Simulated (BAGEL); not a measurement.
**One shape, several levels: C2H2O (ethenone)**

Aim: a comparison of 6 runs (HF/STO-3G, HF/6-31G*, B3LYP/6-31G*, PBE0/def2-SVP, RI-MP2/6-31G*) of C2H2O (ethenone). 

The calculation is run with BAGEL 1.2.2.

2 further runs of the same task are left out: 2 set aside as unsound or not needed.

### Step 1. The molecule

The species is C2H2O (5 atoms), meant as a singlet with charge 0. SMILES: `C=C=O`. The shape is that of a PBE0-D4/def2-TZVP optimisation.

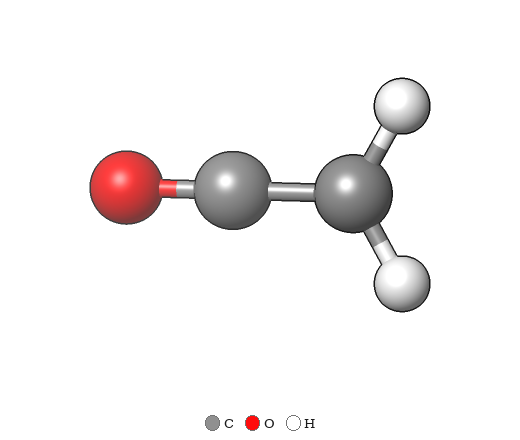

The structure, seen from a chosen angle (carbon grey, oxygen red, hydrogen white).

### Step 2. The energy at HF/STO-3G (run 1)

File input.json:

```json
{ "bagel" : [

{
  "title" : "molecule",
  "basis" : "sto-3g",
  "df_basis" : "qzvpp-jkfit",
  "geometry" : [
    { "atom" : "C", "xyz" : [    -0.68370291,     0.52723359,    -0.51154886 ] },
    { "atom" : "C", "xyz" : [     1.01157039,    -0.81220429,     0.68502572 ] },
    { "atom" : "O", "xyz" : [     2.51144602,    -1.99744051,     1.74365030 ] },
    { "atom" : "H", "xyz" : [    -2.27541923,    -0.41063749,    -1.37779932 ] },
    { "atom" : "H", "xyz" : [    -0.46959694,     2.55377588,    -0.61756250 ] }
  ]
},

{
  "title" : "hf",
  "charge" : 0,
  "df" : false
},

{
  "title" : "print",
  "file" : "orbitals.molden",
  "orbitals" : true
}

]}
```

Launch:

```
BAGEL_NUM_THREADS=1 BAGEL input.json > input.out
```

What it wrote:

```text
* using 1 threads per process

  ===============================================================
  ===============================================================

  *** Geometry ***

  { "atom" : "C", "xyz" : [     -0.683703,      0.527234,     -0.511549 ] },
  { "atom" : "C", "xyz" : [      1.011570,     -0.812204,      0.685026 ] },
  { "atom" : "O", "xyz" : [      2.511446,     -1.997441,      1.743650 ] },
  { "atom" : "H", "xyz" : [     -2.275419,     -0.410637,     -1.377799 ] },
  { "atom" : "H", "xyz" : [     -0.469597,      2.553776,     -0.617563 ] },

  Number of auxiliary basis functions:      263

  Since a DF basis is specified, we compute 2- and 3-index integrals:
    o Being stored without compression. Storage requirement is 0.001 GB

  Number of basis functions:       17
  Number of electrons      :       22

    * METHOD: MOLECULE                             0.03

  *** RHF ***

  === Nuclear Repulsion ===
    58.7894940321

      * DIIS with orbital gradients will be used.

  === RHF iteration (sto-3g) ===
      0       -149.36671129          0.04985496           0.01
      1       -149.67316744          0.01958850           0.01
      2       -149.71161111          0.01067566           0.01
[... 13 lines of this table left out ...]
     16       -149.72430961          0.00000000           0.01
    * SCF iteration converged.

    * Permanent dipole moment:
           (    0.183992,    -0.145412,     0.129837) a.u.

    * METHOD: HF                                   0.14

    * METHOD: PRINT                                0.00

  ===============================================================
```

Run time: 0.53 s. Hardware: 1 thread of Intel Xeon 6975P-C (Granite Rapids), shared host; peak memory 0.079 GiB.

### Step 3. A single-point energy at HF/6-31G(d) (spherical functions) (run 2)

File input.json:

```json
{ "bagel" : [

{
  "title" : "molecule",
  "basis" : "6-31gs.json",
  "df_basis" : "qzvpp-jkfit",
  "angstrom" : false,
  "geometry" : [
    { "atom" : "C", "xyz" : [ -0.68370291,  0.52723359, -0.51154886 ] },
    { "atom" : "C", "xyz" : [  1.01157039, -0.81220429,  0.68502572 ] },
    { "atom" : "O", "xyz" : [  2.51144602, -1.99744051,  1.74365030 ] },
    { "atom" : "H", "xyz" : [ -2.27541923, -0.41063749, -1.37779932 ] },
    { "atom" : "H", "xyz" : [ -0.46959694,  2.55377588, -0.61756250 ] }
  ]
},
{
  "title" : "hf",
  "df" : false
},
{
  "title" : "print",
  "file" : "orbitals.molden",
  "orbitals" : true
}

]}
```

The basis set 6-31G* is read from a file made from the Basis Set Exchange's data (not shown).

Launch:

```
BAGEL_NUM_THREADS=1 BAGEL input.json > input.out
```

What it wrote:

```text
* using 1 threads per process

  ===============================================================
  ===============================================================

  *** Geometry ***

  { "atom" : "C", "xyz" : [     -0.683703,      0.527234,     -0.511549 ] },
  { "atom" : "C", "xyz" : [      1.011570,     -0.812204,      0.685026 ] },
  { "atom" : "O", "xyz" : [      2.511446,     -1.997441,      1.743650 ] },
  { "atom" : "H", "xyz" : [     -2.275419,     -0.410637,     -1.377799 ] },
  { "atom" : "H", "xyz" : [     -0.469597,      2.553776,     -0.617563 ] },

  Number of auxiliary basis functions:      263

  Since a DF basis is specified, we compute 2- and 3-index integrals:
    o Being stored without compression. Storage requirement is 0.004 GB

  Number of basis functions:       46
  Number of electrons      :       22

    * METHOD: MOLECULE                             0.04

  *** RHF ***

  === Nuclear Repulsion ===
    58.7894940321

      * DIIS with orbital gradients will be used.

  === RHF iteration (6-31gs.json) ===
      0       -144.71434624          0.04984449           0.07
      1       -151.19813084          0.05382859           0.06
      2       -151.65738546          0.01860903           0.06
[... 13 lines of this table left out ...]
     16       -151.72380941          0.00000000           0.06
    * SCF iteration converged.

    * Permanent dipole moment:
           (    0.470028,    -0.371436,     0.331720) a.u.

    * METHOD: HF                                   1.08

    * METHOD: PRINT                                0.00

  ===============================================================
```

It took 1.5 s on 1 thread of Intel Xeon 6975P-C (Granite Rapids), shared host; peak memory 0.079 GiB.

### Step 4. The energy at B3LYP/6-31G(d) (density fitting with qzvpp-jkfit, spherical functions) (run 3)

File dft.json:

```json
{ "bagel" : [

{
  "title" : "molecule",
  "basis" : "6-31gs.json",
  "df_basis" : "qzvpp-jkfit",
  "angstrom" : true,
  "geometry" : [
    { "atom" : "C", "xyz" : [   -0.361800,    0.279000,   -0.270700 ] },
    { "atom" : "C", "xyz" : [    0.535300,   -0.429800,    0.362500 ] },
    { "atom" : "O", "xyz" : [    1.329000,   -1.057000,    0.922700 ] },
    { "atom" : "H", "xyz" : [   -1.204100,   -0.217300,   -0.729100 ] },
    { "atom" : "H", "xyz" : [   -0.248500,    1.351400,   -0.326800 ] }
  ]
},
{
  "title" : "ks",
  "xc_func" : "b3lyp"
},
{
  "title" : "print",
  "file" : "orbitals.molden",
  "orbitals" : true
}

]}
```

The basis set 6-31G* is read from a file made from the Basis Set Exchange's data (not shown).

Launch:

```
BAGEL_NUM_THREADS=1 BAGEL dft.json > dft.out
```

What it wrote:

```text
* using 1 threads per process

  ===============================================================
  ===============================================================

  *** Geometry ***

  { "atom" : "C", "xyz" : [     -0.683703,      0.527234,     -0.511549 ] },
  { "atom" : "C", "xyz" : [      1.011570,     -0.812204,      0.685026 ] },
  { "atom" : "O", "xyz" : [      2.511446,     -1.997441,      1.743650 ] },
  { "atom" : "H", "xyz" : [     -2.275419,     -0.410637,     -1.377799 ] },
  { "atom" : "H", "xyz" : [     -0.469597,      2.553776,     -0.617562 ] },

  Number of auxiliary basis functions:      263

  Since a DF basis is specified, we compute 2- and 3-index integrals:
    o Being stored without compression. Storage requirement is 0.004 GB

  Number of basis functions:       46
  Number of electrons      :       22

    * METHOD: MOLECULE                             0.05

  *** Kohn-Sham DFT ***

    * Removing 7261 points whose weight is below 1.00e-10
    * Grid points: 67269

  === Nuclear Repulsion ===
    58.7894940116

       - DIIS with orbital gradients will be used.

  === KS iteration (b3lyp / 6-31gs.json) ===
      0       -129.91869612          0.19620218           0.11
      1       -113.53343183          0.21937112           0.09
      2       -122.91262448          0.25424257           0.08
[... 16 lines of this table left out ...]
     19       -152.59506177          0.00000001           0.08
    * SCF iteration converged.

    * Permanent dipole moment:
           (    0.377483,    -0.298302,     0.266406) a.u.

    * METHOD: KS                                   1.87

    * METHOD: PRINT                                0.00

  ===============================================================
```

Wall time 2.3 s (1 thread of Intel Xeon 6975P-C (Granite Rapids), shared host); peak memory 0.17 GiB.

Runs 4 to 5 aren't shown in full; the table further down has their settings and results.

### Step 5. Energy and gradient at RI-MP2/6-31G(d) (density fitting with qzvpp-jkfit, cc-pv5z-ri for correlation, spherical functions) (run 6)

File input.json:

```json
{ "bagel": [

{
  "title": "molecule",
  "basis": "6-31gs.json",
  "df_basis": "qzvpp-jkfit",
  "angstrom": false,
  "geometry": [
    { "atom": "C", "xyz": [ -0.68370291,  0.52723359, -0.51154886 ] },
    { "atom": "C", "xyz": [  1.01157039, -0.81220429,  0.68502572 ] },
    { "atom": "O", "xyz": [  2.51144602, -1.99744051,  1.74365030 ] },
    { "atom": "H", "xyz": [ -2.27541923, -0.41063749, -1.37779932 ] },
    { "atom": "H", "xyz": [ -0.46959694,  2.55377588, -0.61756250 ] }
  ]
},
{
  "title": "force",
  "method": [
    { "title": "mp2", "ncore": 3, "aux_basis": "cc-pv5z-ri" }
  ]
}

]}
```

The basis set 6-31G* is read from a file made from the Basis Set Exchange's data (not shown).

Launch:

```
BAGEL_NUM_THREADS=1 BAGEL input.json > input.out
```

What it wrote:

```text
* using 1 threads per process

  ===============================================================
  ===============================================================

  *** Geometry ***

[... 31 lines left out ...]
    * SCF iteration converged.
[... 1 line left out ...]
    * Permanent dipole moment:
[... 13 lines left out ...]
      MP2 correlation energy:   -0.4164950094
[... 1 line left out ...]
    * Permanent dipole moment: MP2 unrelaxed
[... 10 lines left out ...]
    * Permanent dipole moment: MP2 relaxed
[... 2 lines left out ...]
  * Nuclear energy gradient

    o Atom   0
        x          0.0121135162
        y         -0.0096248359
        z          0.0085544397
    o Atom   1
        x          0.0240170885
        y         -0.0189608212
        z          0.0169514087
    o Atom   2
        x         -0.0374543910
        y          0.0295900614
        z         -0.0264359616
    o Atom   3
        x          0.0006565393
        y         -0.0005212903
        z          0.0004640086
    o Atom   4
        x          0.0006672469
        y         -0.0004831139
        z          0.0004661047

    * METHOD: FORCE                                1.83

  ===============================================================
```

Wall time 2.2 s (1 thread of Intel Xeon 6975P-C (Granite Rapids), shared host); peak memory 0.11 GiB.

### Step 6. The series

```
run                                                                                              level  integral approximation  Cartesian functions  energy (Eh)  dipole moment (D)  HOMO energy (eV)  LUMO energy (eV)  wall time
  1                                                                                          HF/STO-3G                    none                   no  -149.724310               0.68             -7.42              7.30     0.53 s
  2                                                                    HF/6-31G* (spherical functions)                    none                   no  -151.723809               1.74             -9.80              3.79      1.5 s
  3                               B3LYP/6-31G* (density fitting with qzvpp-jkfit, spherical functions)             qzvpp-jkfit                   no  -152.595062               1.40             -6.50             -0.84      2.3 s
  4                               B3LYP/6-31G* (density fitting with qzvpp-jkfit, Cartesian functions)             qzvpp-jkfit                  yes  -152.597919               1.41             -6.51             -0.84      3.3 s
  5                                                   PBE0/def2-SVP (density fitting with qzvpp-jkfit)             qzvpp-jkfit                   no  -152.312009               1.35             -7.00             -0.79      2.1 s
  6  RI-MP2/6-31G* (density fitting with qzvpp-jkfit, cc-pv5z-ri for correlation, spherical functions)             qzvpp-jkfit                   no  -152.140210               1.24                 –                 –      2.2 s
```

### Step 7. Outcome

| quantity | value |
| --- | --- |
| run 6: total energy | -152.14021 Eh |
| run 6: dipole moment (of the density that the program reports) | 1.24 D |
| run 6: correlation energy (3 core orbitals frozen) | -416.5 mEh |
| run 6: largest force on an atom | 2.806 eV/Å |

The dipole moment (its size) runs from 0.68 D (HF/STO-3G) to 1.74 D (HF/6-31G*). Over runs 1, 2, 3, 4, 5 the HOMO–LUMO gap runs from 5.67 eV (B3LYP/6-31G*) to 14.72 eV (HF/STO-3G). The two ends differ in method and basis. Totals of different functionals can't be ranked against each other. In run 1 the basis is minimal, so the values are rough. All runs together took 12 s, the longest 3.3 s.
